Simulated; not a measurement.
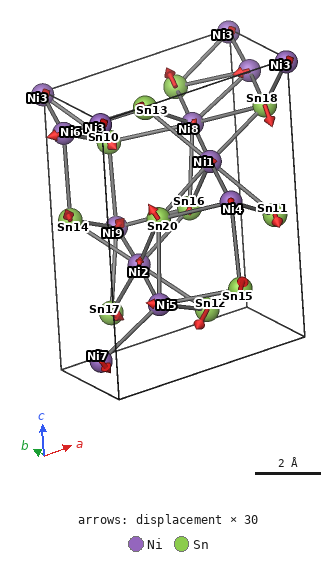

A relaxation of solid Ni9Sn11 (a generated structure, set up in P1) (coarse preliminary run). The starting structure is drawn; red arrows show the displacements (the part carried along by the change of the cell is left out), magnified 30 times.

The picture is a ball-and-stick view of the cell of the calculation, seen slightly off an axis.

Case: 1 of 12 Sn atoms taken out at random, relaxed further on a centred mesh.

Computed with DFT PBE, scalar-relativistic, plane waves, PAW.

Input
```yaml
crystal:
  lattice:
    - [1.4328493728, 4.1097000648, -4.9502603459]
    - [-4.7376707422, -2.1052123205, -4.9089029693]
    - [-6.1281621981, 6.1726440909, 0.0998622292]
  atoms:
    - { symbol: Ni, position: [0.6598340433, 0.3379367886, 0.6710371598] }
    - { symbol: Ni, position: [0.3451130736, 0.6580565644, 0.3361565935] }
    - { symbol: Ni, position: [0.9942233582, 0.9997649065, 0.9900933502] }
    - { symbol: Ni, position: [0.6602554445, 0.0126261421, 0.5599444703] }
    - { symbol: Ni, position: [0.3417482523, 0.329277939, 0.2294844517] }
    - { symbol: Ni, position: [0.99531981, 0.6719379285, 0.88625645] }
    - { symbol: Ni, position: [0.0116682201, 0.3156856584, 0.1015807155] }
    - { symbol: Ni, position: [0.6742368524, 0.6618957029, 0.7694326838] }
    - { symbol: Ni, position: [0.3366937838, 0.993785953, 0.4365416604] }
    - { symbol: Sn, position: [0.2953273086, 0.8918785519, 0.7638488858] }
    - { symbol: Sn, position: [0.9600634585, 0.2591080575, 0.4198060306] }
    - { symbol: Sn, position: [0.6607881456, 0.5625339741, 0.1142366555] }
    - { symbol: Sn, position: [0.3671183249, 0.4484527874, 0.9181625026] }
    - { symbol: Sn, position: [0.0331152999, 0.7786239378, 0.5538381722] }
    - { symbol: Sn, position: [0.7035229262, 0.0917259246, 0.2288886757] }
    - { symbol: Sn, position: [0.6359023778, 0.6804612709, 0.4722608027] }
    - { symbol: Sn, position: [0.2803486081, 0.990588199, 0.1421155088] }
    - { symbol: Sn, position: [0.9689048578, 0.3472690678, 0.802950113] }
    - { symbol: Sn, position: [0.6935406765, 0.9866624528, 0.8624462775] }
    - { symbol: Sn, position: [0.3629775537, 0.319789603, 0.5318201204] }
  symmetry: { detect: false }
basis:
  ecutwfc: 420
kpoints:
  mp_grid: { grid: [4, 3, 3] }
hamiltonian:
  xc: pbe
scf:
  occupations: { method: gaussian, width: 0.1 }
  lower_state_search: "off"
output:
  forces: true
  stress: true
  eigenvalues: true
relax:
  adjacent_minimum: "off"
  f_tol: 0.04
  max_steps: 25
  cell: { stress_tol: 0.3 }
```

Command:
```bash
dft run input.yaml --threads 4 --pin off --max-ram 9216MiB --backend cpu --events-out ev --progress --plain --runs-dir out
```

> Atoms of which element are displaced furthest, and by how much?

Tin: up to 0.040 Å, against 0.020 Å for nickel.

> What happened in the run?

The energy falls by 33.8 meV per cell of the calculation in 2 accepted moves (3 points after the start). Largest force component: 0.12 eV/Å at the start, 0.033 eV/Å at the end. Pressure: 0.17 GPa at the start and −0.04 GPa at the end. At 1 point the geometry stayed and the basis and grid were re-selected for the new cell (energy shift of 0.5 meV per cell of the calculation at most each time). The atom that moves furthest relative to the cell is Sn12 (0.040 Å along [−2 −2 −1]). Largest moves by element: Sn 0.040 Å, Ni 0.020 Å. Cell: a 6.591 → 6.654 Å (+1.0 %), b 7.140 → 7.125 Å (−0.2 %), c 8.699 → 8.703 Å (+0.1 %), α 75.5° → 75.3°, β 73.7° → 73.1°, γ 79.1° → 78.4°. Volume +0.2 %. Some distances before and after: Sn18–Sn20 2.991 → 2.951 Å, Ni1–Sn20 2.611 → 2.639 Å, Ni6–Sn10 2.581 → 2.606 Å, Ni3–Sn19 2.555 → 2.580 Å. The space group stays P1 (No. 1). The run took 3 min on 4 threads of Intel(R) Xeon(R) Platinum 8259CL CPU @ 2.50GHz (Skylake/Cascade Lake) (shared host), peak memory 2.3 GiB.

Limits of the set-up: an element that often carries a moment was run without spin polarisation.
